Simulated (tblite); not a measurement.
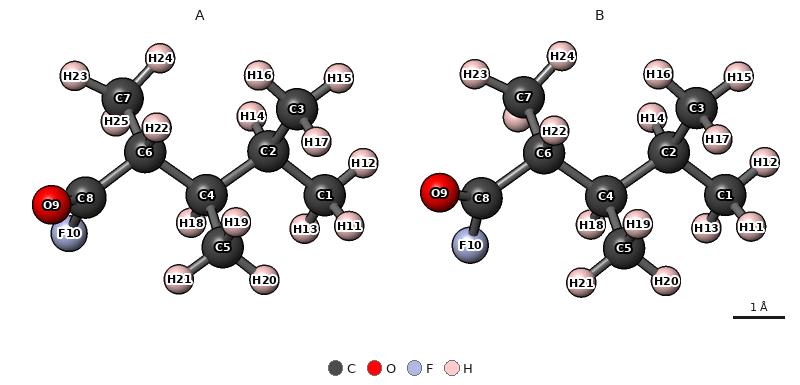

Two geometries of C$_{8}$H$_{15}$FO, drawn at one scale. One is the start of a relaxation, the other its converged end. Style: ball-and-stick. Shown from a free direction.

Level of theory: tblite 0.8.0, GFN2-xTB geometry optimisation, gas phase. 

Question: Which of the two is the end point?

Answer: Structure A is the relaxed one. Over 55 geometry steps the energy falls by 3.96 kcal/mol. O9 moves most after the best rigid fit: 0.36 Å. By element the largest moves are O 0.36 Å, F 0.26 Å, H 0.11 Å, C 0.10 Å. Some distances before and after: C8–O9 1.218 → 1.180 Å, C8–F10 1.336 → 1.369 Å, C6–C8 1.526 → 1.498 Å, C2–C4 1.565 → 1.542 Å. Bond angles that change, for instance: C6–C8–F10 117.4° → 111.3°, C6–C8–O9 124.9° → 130.2°, H20–C5–H21 105.6° → 107.7°. The run took 0.41 s on 1 thread of Arm Neoverse V2, with other jobs on the host.
